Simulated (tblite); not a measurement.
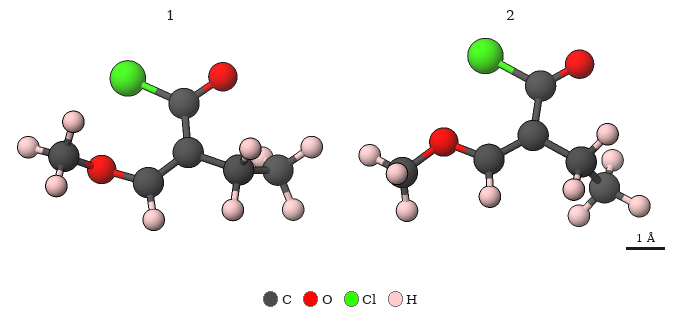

Two geometries of C₆H₉ClO₂, drawn at one scale. One is the start of a relaxation, the other its converged end. Style: ball-and-stick. Shown at a tilt.

All numbers below come from GFN2-xTB geometry optimisation, gas phase (tblite 0.8.0). 

Question: Which geometry has the lower energy?

Answer: Structure 2 is the relaxed one. An H atom moves most after the best rigid fit: 1.73 Å. By element the largest moves are H 1.73 Å, O 0.83 Å, Cl 0.80 Å, C 0.68 Å. Among the contacts that change: C–O 1.259 → 1.194 Å, C–H 1.132 → 1.094 Å, C–C 1.494 → 1.529 Å, C–O 1.363 → 1.330 Å. Among the angles between lasting bonds that change: C–C–O 117.6° → 126.5°, C–C–Cl 124.1° → 115.2°, C–C–C 120.2° → 126.7°. Groups turn about C–O by about 70°, C–C by about 55°, C–C by about 30°. Over 148 geometry steps the energy falls by 24.1 kcal/mol.

Cost: the GFN2-xTB geometry optimisation behind this (18 atoms in its input) took 1 s of wall time on one thread of Arm Neoverse V2, with a peak memory of 0.18 GiB. The host was shared, so the time is rough.
